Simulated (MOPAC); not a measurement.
**Geometry relaxation of C2H7AlO (charge +1) (part 1 of 4)**

System: C2H7AlO, charge +1, multiplicity 2.
Method: MNDOD, unrestricted (MOPAC 23.2.5).

The geometry was optimised with MNDOD.

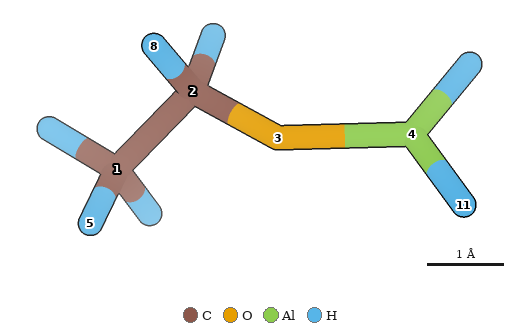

The starting structure (stick view, seen at a tilt; atoms are numbered from 1 in the order of the input). Sticks mark near contacts.

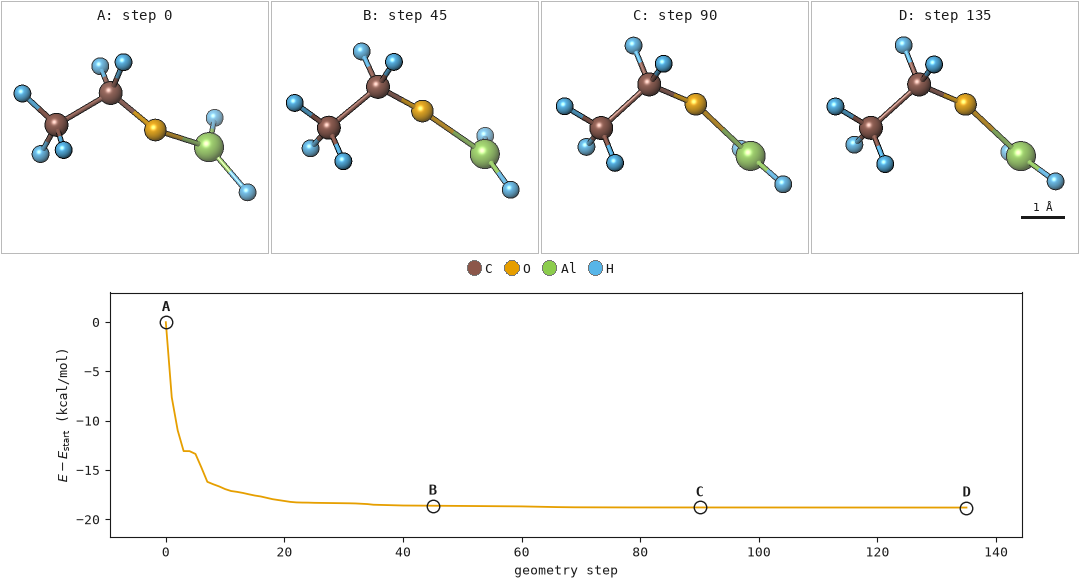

Frames of the relaxation (ball-and-stick view, seen at a tilt) above the curves, on which the letters mark them (steps are counted from 0).

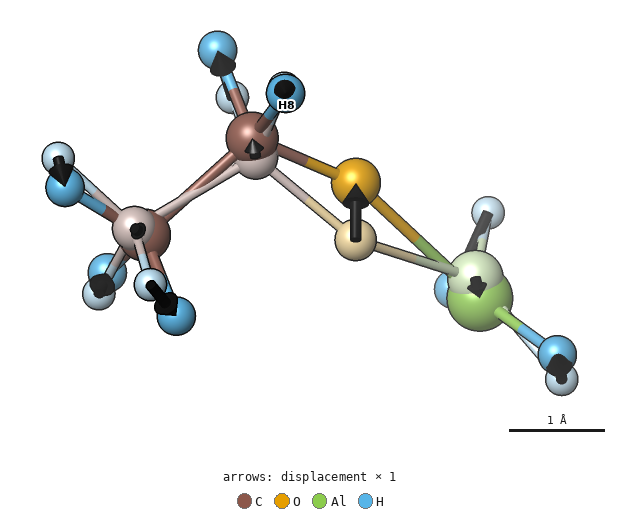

Start (faint) and end (solid) with the displacements as black arrows, at true length (ball-and-stick view, seen at a tilt). The two geometries are laid on each other by the best rigid fit. The largest move after the best rigid fit is that of H10, 0.91 Å. Largest moves by element: H 0.91 Å, O 0.68 Å, Al 0.23 Å, C 0.22 Å. Among the contacts that change: O3–Al4 1.775 → 2.024 Å, C2–O3 1.388 → 1.351 Å, Al4–H10 1.445 → 1.408 Å, C2–H8 1.127 → 1.144 Å. Among the angles that change: H10–Al4–H11 119.9° → 145.5°, C2–O3–Al4 143.0° → 162.6°, O3–Al4–H10 122.7° → 107.3°. After 135 geometry steps the energy has fallen by 18.8 kcal/mol. Largest force component: 3.2 eV/Å at the start, 0.0012 eV/Å at the end. (Atoms are counted from 1 in the order of the input.)

The input that produced these results follows, with the program's output.

## Input file (c2h7alo.mop)
```
MNDOD GNORM=0.05 CYCLES=300 CHARGE=1 DISP UHF AUX(PRECISION=9) THREADS=1
job C2H7AlO

C -1.405745 1 0.993038 1 0.241191 1
C -0.134106 1 0.266134 1 0.738062 1
O 0.230213 1 -0.774372 1 -0.105979 1
Al 1.608648 1 -1.480834 1 -0.972480 1
H -2.271573 1 0.305733 1 0.161392 1
H -1.674362 1 1.793918 1 0.960464 1
H -1.251989 1 1.467354 1 -0.749418 1
H -0.326282 1 -0.145006 1 1.769105 1
H 0.693833 1 1.021433 1 0.857085 1
H 2.926707 1 -0.889133 1 -0.957727 1
H 1.374179 1 -2.691136 1 -1.716290 1
```

Run as:
```bash
mopac c2h7alo.mop
```

## Output
```
MOPAC v23.2.5
MNDOD CALCULATION RESULTS

 *  MNDOD      - The MNDOD Hamiltonian to be used
 *  UHF        - UNRESTRICTED HARTREE-FOCK CALCULATION
 *
 *
 *
 *                 CHARGE ON SYSTEM = +1
 *
 *
 *
 *  THREADS=1  - MULTI-THREADING NOT USED
 *  CYCLES=    - DO A MAXIMUM OF 300 STEPS
 *  GNORM      - EXIT WHEN GRADIENT NORM DROPS BELOW 0.050
 *  AUX        - OUTPUT AUXILIARY INFORMATION
 *  DISP       - PRINT DISPERSION AND HYDROGEN BOND ENERGIES
MNDOD GNORM=0.05 CYCLES=300 CHARGE=1 DISP UHF AUX(PRECISION=9) THREADS=1
 job C2H7AlO

   ATOM   CHEMICAL          X               Y               Z
  NUMBER   SYMBOL      (ANGSTROMS)     (ANGSTROMS)     (ANGSTROMS)

     1       C         -1.40574500  *   0.99303800  *   0.24119100  *
     2       C         -0.13410600  *   0.26613400  *   0.73806200  *
     3       O          0.23021300  *  -0.77437200  *  -0.10597900  *
     4      Al          1.60864800  *  -1.48083400  *  -0.97248000  *
     5       H         -2.27157300  *   0.30573300  *   0.16139200  *
     6       H         -1.67436200  *   1.79391800  *   0.96046400  *
     7       H         -1.25198900  *   1.46735400  *  -0.74941800  *
     8       H         -0.32628200  *  -0.14500600  *   1.76910500  *
     9       H          0.69383300  *   1.02143300  *   0.85708500  *
    10       H          2.92670700  *  -0.88913300  *  -0.95772700  *
    11       H          1.37417900  *  -2.69113600  *  -1.71629000  *

          CARTESIAN COORDINATES

    NO.       ATOM           X           Y           Z

     1         C         -1.4057      0.9930      0.2412
     2         C         -0.1341      0.2661      0.7381
     3         O          0.2302     -0.7744     -0.1060
     4        Al          1.6086     -1.4808     -0.9725
     5         H         -2.2716      0.3057      0.1614
     6         H         -1.6744      1.7939      0.9605
     7         H         -1.2520      1.4674     -0.7494
     8         H         -0.3263     -0.1450      1.7691
     9         H          0.6938      1.0214      0.8571
    10         H          2.9267     -0.8891     -0.9577
    11         H          1.3742     -2.6911     -1.7163

           Empirical Formula: C2 H7 O Al  =    11 atoms

      MOLECULAR POINT GROUP   :   C1

          UHF CALCULATION, NO. OF ALPHA ELECTRONS =   12
                           NO. OF BETA  ELECTRONS =   11

          Geometry optimization using EF

          DIAGONAL MATRIX USED AS START HESSIAN

 CYCLE:     1 TIME:   0.039 TIME LEFT:  2.00D  GRAD.:   157.389 HEAT:  190.1913
 CYCLE:     2 TIME:   0.008 TIME LEFT:  2.00D  GRAD.:   106.752 HEAT:  182.5751
 CYCLE:     3 TIME:   0.000 TIME LEFT:  2.00D  GRAD.:    95.028 HEAT:  179.2255
 CYCLE:     4 TIME:   0.008 TIME LEFT:  2.00D  GRAD.:    63.567 HEAT:  177.1227
 CYCLE:     5 TIME:   0.008 TIME LEFT:  2.00D  GRAD.:    96.792 HEAT:  177.1156
 CYCLE:     6 TIME:   0.000 TIME LEFT:  2.00D  GRAD.:    97.382 HEAT:  176.8319
 CYCLE:     7 TIME:   0.000 TIME LEFT:  2.00D  GRAD.:    77.779 HEAT:  175.4554
 CYCLE:     8 TIME:   0.008 TIME LEFT:  2.00D  GRAD.:    27.165 HEAT:  174.0064
 CYCLE:     9 TIME:   0.000 TIME LEFT:  2.00D  GRAD.:    20.468 HEAT:  173.7583
 CYCLE:    10 TIME:   0.008 TIME LEFT:  2.00D  GRAD.:    18.699 HEAT:  173.5364
[... 116 lines of further cycles ...]
 CYCLE:   127 TIME:   0.000 TIME LEFT:  2.00D  GRAD.:     1.190 HEAT:  171.3987
 CYCLE:   128 TIME:   0.000 TIME LEFT:  2.00D  GRAD.:     0.276 HEAT:  171.3967
 CYCLE:   129 TIME:   0.008 TIME LEFT:  2.00D  GRAD.:     0.196 HEAT:  171.3968
 CYCLE:   130 TIME:   0.000 TIME LEFT:  2.00D  GRAD.:     0.119 HEAT:  171.3968
 CYCLE:   131 TIME:   0.008 TIME LEFT:  2.00D  GRAD.:     0.216 HEAT:  171.3968
 CYCLE:   132 TIME:   0.000 TIME LEFT:  2.00D  GRAD.:     0.233 HEAT:  171.3968
 CYCLE:   133 TIME:   0.008 TIME LEFT:  2.00D  GRAD.:     0.102 HEAT:  171.3967
 CYCLE:   134 TIME:   0.000 TIME LEFT:  2.00D  GRAD.:     1.308 HEAT:  171.3983
 CYCLE:   135 TIME:   0.000 TIME LEFT:  2.00D  GRAD.:     0.100 HEAT:  171.3967
 CYCLE:   136 TIME:   0.008 TIME LEFT:  2.00D  GRAD.:     0.044 HEAT:  171.3967

     GRADIENT =  0.04408 IS LESS THAN CUTOFF =  0.05000

 -------------------------------------------------------------------------------
 MNDOD GNORM=0.05 CYCLES=300 CHARGE=1 DISP UHF AUX(PRECISION=9) THREADS=1
 job C2H7AlO

     GEOMETRY OPTIMISED USING EIGENVECTOR FOLLOWING (EF).
     SCF FIELD WAS ACHIEVED

                              MNDOD CALCULATION

          FINAL HEAT OF FORMATION =        171.39672 KCAL/MOL =     717.12386 KJ/MOL

          TOTAL ENERGY            =     -16532.58266 KCAL/MOL = ELECTRONIC ENERGY + CORE-CORE REPULSION
          ENERGY OF ATOMS         =      16703.97938 KCAL/MOL
                              SUM =        171.39672 KCAL/MOL
          DISPERSION ENERGY       =          0.00000 KCAL/MOL
                              SUM =        171.39672 KCAL/MOL = FINAL HEAT OF FORMATION

          TOTAL ENERGY            =       -716.90658 EV
          ELECTRONIC ENERGY       =      -2161.27606 EV
          CORE-CORE REPULSION     =       1444.36948 EV
          COSMO AREA              =        130.77 SQUARE ANGSTROMS
          COSMO VOLUME            =        118.25 CUBIC ANGSTROMS

          GRADIENT NORM           =          0.04408          =       0.01329 PER ATOM
          IONIZATION POTENTIAL    =         17.284319 EV
          ALPHA SOMO LUMO (EV)    =        -17.284 -5.018
          BETA  SOMO LUMO (EV)    =        -17.355 -8.118
          NO. OF ALPHA ELECTRONS  =         12
          NO. OF BETA  ELECTRONS  =         11
          MOLECULAR WEIGHT        =         74.0582         POINT GROUP:  Cs

          MOLECULAR DIMENSIONS (Angstroms)

            Atom       Atom       Distance
            H    11    H     6     5.64242
            H    10    H     8     3.55209
            H     5    H     9     3.14990

          SCF CALCULATIONS        =        154

          WALL-CLOCK TIME         =      0.594 SECONDS
          COMPUTATION TIME        =      0.428 SECONDS

   ATOM   CHEMICAL          X               Y               Z
  NUMBER   SYMBOL      (ANGSTROMS)     (ANGSTROMS)     (ANGSTROMS)

     1       C         -1.35695812  *   0.91157160  *   0.06855526  *
     2       C         -0.22731550  *   0.30167899  *   0.92315939  *
     3       O          0.63210836  *  -0.50851387  *   0.26672560  *
     4      Al          1.55535974  *  -1.57589855  *  -1.18443311  *
     5       H         -2.00576096  *   0.12702484  *  -0.37117265  *
     6       H         -1.98817005  *   1.55533259  *   0.71386857  *
     7       H         -0.95540396  *   1.53913751  *  -0.75291494  *
     8       H         -0.63689941  *  -0.28072481  *   1.81864964  *
     9       H          0.39058754  *   1.10712941  *   1.45099963  *
    10       H          2.52903081  *  -0.73952899  *  -1.76341999  *
    11       H          0.96495295  *  -2.85405802  *  -1.20271349  *

                             CARTESIAN COORDINATES

   1    C       -1.356958122     0.911571596     0.068555261
   2    C       -0.227315503     0.301678995     0.923159394
   3    O        0.632108361    -0.508513869     0.266725602
   4   Al        1.555359740    -1.575898553    -1.184433110
   5    H       -2.005760958     0.127024842    -0.371172647
   6    H       -1.988170053     1.555332590     0.713868574
   7    H       -0.955403957     1.539137514    -0.752914938
   8    H       -0.636899408    -0.280724812     1.818649636
   9    H        0.390587544     1.107129412     1.450999629
  10    H        2.529030813    -0.739528994    -1.763419989
  11    H        0.964952948    -2.854058017    -1.202713494

           Empirical Formula: C2 H7 O Al  =    11 atoms

      MOLECULAR POINT GROUP   :   Cs

          ALPHA EIGENVALUES
 -49.85161 -37.92836 -29.74765 -23.71153 -23.11391 -21.68492 -19.41480 -19.18211
 -18.25342 -17.66097 -17.62689 -17.28432  -5.01806  -4.44641  -2.90886  -2.27130
  -1.49888  -1.23981  -0.80129  -0.58755  -0.25705  -0.00765   1.24088   8.43033
   8.44574   8.80249   9.12352  10.07855

           BETA EIGENVALUES
 -47.95901 -37.30952 -29.24665 -23.32265 -21.28619 -20.79252 -19.34876 -18.21980
 -17.99893 -17.41707 -17.35503  -8.11826  -5.02190  -4.24818  -2.89192  -1.97049
  -1.35531  -1.12082  -0.76291  -0.38159  -0.24008   0.18888   1.24412   8.42805
   8.43217   8.81178   9.19708  10.11502

              NET ATOMIC CHARGES AND DIPOLE CONTRIBUTIONS

  ATOM NO.   TYPE          CHARGE      No. of ELECS.   s-Pop       p-Pop       d-Pop
    1          C          -0.026066        4.0261     1.22758     2.79848
    2          C           0.113889        3.8861     1.24020     2.64591
    3          O          -0.166807        6.1668     1.77944     4.38737
    4         Al           1.082314        1.9177     0.84062     0.93478     0.14228
    5          H           0.037467        0.9625     0.96253
    6          H           0.055264        0.9447     0.94474
    7          H           0.037373        0.9626     0.96263
    8          H           0.144409        0.8556     0.85559
    9          H           0.144677        0.8553     0.85532
   10          H          -0.211263        1.2113     1.21126
   11          H          -0.211256        1.2113     1.21126
 DIPOLE           X         Y         Z       TOTAL
 POINT-CHG.     0.816    -0.490     0.423     1.042
 HYBRID        -0.056     0.118     0.287     0.315
 SUM            0.760    -0.373     0.709     1.104

          ATOMIC ORBITAL ELECTRON POPULATIONS

     Atom    s        px        py        pz      x^2-y^2     xz        z^2       yz        xy
    1  C   1.22758   0.90756   0.95087   0.94005
    2  C   1.24020   0.87205   0.86015   0.91371
    3  O   1.77944   1.42698   1.25214   1.70825
    4 Al   0.84062   0.29876   0.49163   0.14439   0.01645   0.02589   0.03110   0.03096   0.03788
    5  H   0.96253
    6  H   0.94474
    7  H   0.96263
    8  H   0.85559
    9  H   0.85532
   10  H   1.21126
   11  H   1.21126

                    (SZ)    =    0.500000
                    (S**2)  =    0.757785

          ATOMIC ORBITAL SPIN POPULATIONS

    Atom   Total    s     px     py     pz   x^2-y^2  xz     z^2    yz     xy
         Atomic
    1  C -0.0002 -0.000 -0.000 -0.000  0.000
    2  C -0.0441 -0.010 -0.006 -0.003 -0.025
    3  O  0.7831  0.019  0.259  0.463  0.042
    4 Al -0.0231 -0.005 -0.007 -0.009 -0.006  0.004  0.002 -0.000  0.001 -0.001
    5  H  0.0012  0.001
    6  H -0.0012 -0.001
    7  H  0.0012  0.001
    8  H  0.1309  0.131
    9  H  0.1313  0.131
   10  H  0.0104  0.010
   11  H  0.0105  0.010

 *                    *
 * JOB ENDED NORMALLY *
 *                    *

 TOTAL JOB TIME:             0.60 SECONDS

 == MOPAC DONE ==
```

## Trajectory as extended XYZ (Å, eV, eV/Å), 72 of the 136 frames kept, from step=0 to step=135
```
11
Properties=species:S:1:pos:R:3:forces:R:3 step=0 energy=8.24747
C    -1.4057    0.9930    0.2412   -0.1786   0.5562  -0.2961
C    -0.1341    0.2661    0.7381   -1.7738  -1.9133  -0.5827
O     0.2302   -0.7744   -0.1060   -1.2969   3.1963   2.4521
Al    1.6086   -1.4808   -0.9725    2.7013  -2.5394  -2.4038
H    -2.2716    0.3057    0.1614    0.0389  -0.1349   0.0587
H    -1.6744    1.7939    0.9605    0.0584  -0.0261   0.0471
H    -1.2520    1.4674   -0.7494    0.0138   0.0024  -0.0183
H    -0.3263   -0.1450    1.7691    0.2951  -0.0490   0.2824
H     0.6938    1.0214    0.8571    0.7948   0.3034  -0.1097
H     2.9267   -0.8891   -0.9577   -0.4577   0.4233   0.3687
H     1.3742   -2.6911   -1.7163   -0.1953   0.1811   0.2015
11
Properties=species:S:1:pos:R:3:forces:R:3 step=2 energy=7.77195
C    -1.4269    1.0181    0.2285   -0.3716  -0.2534   0.5910
C    -0.2114    0.2733    0.8056    1.4132  -0.3492  -2.4569
O     0.2183   -0.7104   -0.0667    0.2389   1.3629   1.0868
Al    1.6853   -1.5612   -1.0543    0.7041   0.1985   0.0313
H    -2.2731    0.3001    0.1687   -0.1317   0.1667  -0.1107
H    -1.6772    1.7975    0.9629   -0.2763   0.4247   0.0481
H    -1.2556    1.4689   -0.7614    0.0888   0.0777  -0.1256
H    -0.3183   -0.1370    1.8082   -0.2320  -0.2686   1.2081
H     0.7091    1.0371    0.8528   -0.7765  -0.6830   0.0340
H     2.9106   -0.8622   -0.9299   -0.1659   0.3089   0.2067
H     1.3659   -2.6922   -1.6994   -0.4909  -0.9851  -0.5129
11
Properties=species:S:1:pos:R:3:forces:R:3 step=4 energy=7.68046
C    -1.4516    1.0182    0.2247    0.5447   0.3572   2.0105
C    -0.1874    0.2629    0.7740   -1.9066   0.7833   0.8240
O     0.2346   -0.6841   -0.0437    1.1853  -1.2510  -1.1787
Al    1.6944   -1.5675   -1.0568    0.2548  -0.7640  -0.4830
H    -2.2853    0.3104    0.1648   -0.4541  -0.1549  -0.0628
H    -1.6919    1.8295    0.9809    0.0351  -0.6176  -0.7013
H    -1.2576    1.4707   -0.7375    0.0710   0.4241  -0.8570
H    -0.3267   -0.1312    1.8311    0.0174   0.1653  -0.0867
H     0.6766    0.9960    0.8616    0.5203   0.6567   0.2333
H     2.8982   -0.8414   -0.9058   -0.1412   0.2128   0.1379
H     1.3383   -2.7575   -1.7497   -0.1267   0.1881   0.1638
11
Properties=species:S:1:pos:R:3:forces:R:3 step=6 energy=7.60847
C    -1.4497    1.0251    0.2588   -0.9052   0.0254  -0.1499
C    -0.2430    0.2855    0.7841    2.3759  -1.1228  -0.0881
O     0.2573   -0.6772   -0.0688   -0.2658   1.1058   0.9354
Al    1.7225   -1.6086   -1.0808    0.2636   0.1099   0.0559
H    -2.3023    0.3092    0.1672    0.0011   0.3404   0.0711
H    -1.7046    1.8404    0.9637   -0.1676  -0.0083   0.0179
H    -1.2663    1.4724   -0.7321   -0.0157   0.1451  -0.2340
H    -0.3269   -0.1147    1.8474   -0.1711   0.0857  -0.4908
H     0.6855    1.0275    0.8849   -0.7264  -0.4462  -0.0485
H     2.8867   -0.8113   -0.8726   -0.2145  -0.0105   0.0184
H     1.3290   -2.7641   -1.7413   -0.1743  -0.2245  -0.0873
11
Properties=species:S:1:pos:R:3:forces:R:3 step=8 energy=7.53487
C    -1.4617    1.0299    0.2517    0.1680  -0.4955   0.1089
C    -0.2144    0.2722    0.7829   -0.1949   0.1588   0.0904
O     0.2634   -0.6676   -0.0566    0.3676  -0.0811  -0.1195
Al    1.7207   -1.6067   -1.0832    0.1398  -0.1312  -0.0471
H    -2.3127    0.3190    0.1714   -0.0033   0.1758   0.0321
H    -1.7131    1.8363    0.9577   -0.1258   0.1380   0.1566
H    -1.2701    1.4750   -0.7380   -0.0203   0.1106  -0.2058
H    -0.3362   -0.1195    1.8361   -0.0847  -0.0485  -0.1097
H     0.6658    1.0164    0.8922    0.0055   0.1731   0.0643
H     2.8767   -0.8093   -0.8661   -0.1466   0.0182   0.0100
H     1.3186   -2.7769   -1.7437   -0.1055  -0.0183   0.0197
11
Properties=species:S:1:pos:R:3:forces:R:3 step=10 energy=7.51367
C    -1.4658    1.0246    0.2585    0.0550   0.1375  -0.2170
C    -0.2227    0.2778    0.7825    0.3424   0.0518  -0.0337
O     0.2861   -0.6512   -0.0602    0.1369   0.1048   0.0260
Al    1.7311   -1.6260   -1.0924    0.0184  -0.0170   0.0332
H    -2.3282    0.3384    0.1802   -0.1118  -0.0840  -0.0035
H    -1.7272    1.8380    0.9619   -0.0001   0.0168   0.0682
H    -1.2792    1.4798   -0.7383   -0.0533  -0.0436   0.0841
H    -0.3492   -0.1260    1.8245   -0.1060  -0.1385   0.0560
H     0.6534    1.0343    0.9172   -0.1651  -0.0044  -0.0049
H     2.8570   -0.7981   -0.8516   -0.0527  -0.0254  -0.0376
H     1.3009   -2.7917   -1.7443   -0.0637   0.0019   0.0291
```
